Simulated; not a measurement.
Consider HfSeS (2H monolayer (Janus)).

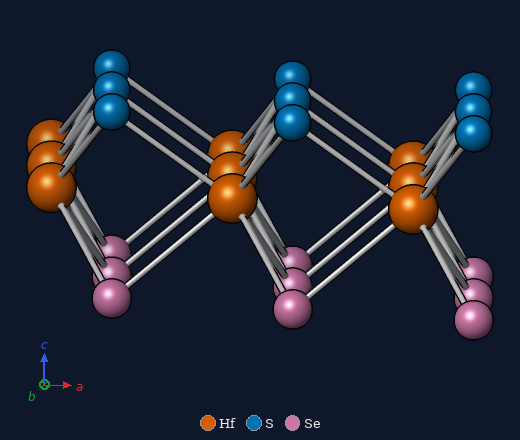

The structure (hafnium orange, sulfur blue, selenium pink). 3×3×1 cells are drawn.

The cell holds 3 atoms: 1 Hf, 1 S and 1 Se. Cell: a = 3.612 Å, b = 3.612 Å, c = 29.700 Å, α = 90.0°, β = 90.0°, γ = 120.0°. Vacuum lies along c.

```
Hf S Se
1.0
     3.61181    0.00000    0.00000
    -1.80590    3.12792    0.00000
     0.00000    0.00000   29.70000
Hf S Se
1 1 1
Direct
  0.33333 0.66667 0.50392
  0.66667 0.33333 0.55456
  0.66667 0.33333 0.44544
```

The structure was relaxed with PBE. The runs that relaxed it are not among those shown. Spin-orbit coupling is left out unless a run names it. PAW set soft_2, made with PBE.

Gaps computed with an electronic-structure code without a self-energy: PBE 0.98 eV, HSE06 1.70 eV and PBE0 2.39 eV.

**Question.** What gap should G0W0 on PBE give (6×6×1 mesh, 446 empty bands, screening to 70 eV, default PAW files)?

About 1.86 eV: on its mesh the run moves the gap from 1.02 eV by +0.88 eV, and the mesh misses the edges by 0.03 eV. Among the scalar-relativistic levels given, HSE06 is nearest (−0.16 eV). Bands and cutoff are finite, so the gap is not at the basis limit. The miss can reach some tenths of an eV and take either sign; the mesh is an error of its own. The mesh in the plane is coarse for a sheet; gap and any exciton binding can still move on denser ones. The many-body steps are scalar-relativistic: spin-orbit coupling is not in them.

Wall times in the study that this comes from, which may hold more runs than are used here (HfSeS, 3 atoms, k-mesh 6×6×1, cutoff 420 eV), all on 8 threads of Arm Neoverse V1, shared host:

| run | level | empty bands | screening cutoff | frequencies | wall time |
| --- | --- | --- | --- | --- | --- |
| SCF and bands | PBE | – | – | – | 2.9 s |
| G0W0 | PBE | 446 | 70 eV | contour deformation | 2.7 min |
| SCF and bands | HSE06 | – | – | – | 57 s |
| SCF and bands | PBE0 | – | – | – | 56 s |

[Paths, hosts, dates, memory and timing lines, banners, echoed tables and standing remarks are left out of the program output.]

[Logs are printed without paths, hosts, clocks, repeated set-up lines and the standing remarks that a program may print on its own settings, such as how far it seeks lower states.]

[Runs of the session that timed out or met a known fault of the program may be left out.]

[Cells called generated may have been cut or substituted from an entry of the Crystallography Open Database or the Materials Project.]

[Hosts, paths, dates, database ids (printed as entryN), source tags and the programs' standing remarks are cut or masked in the printed files.]
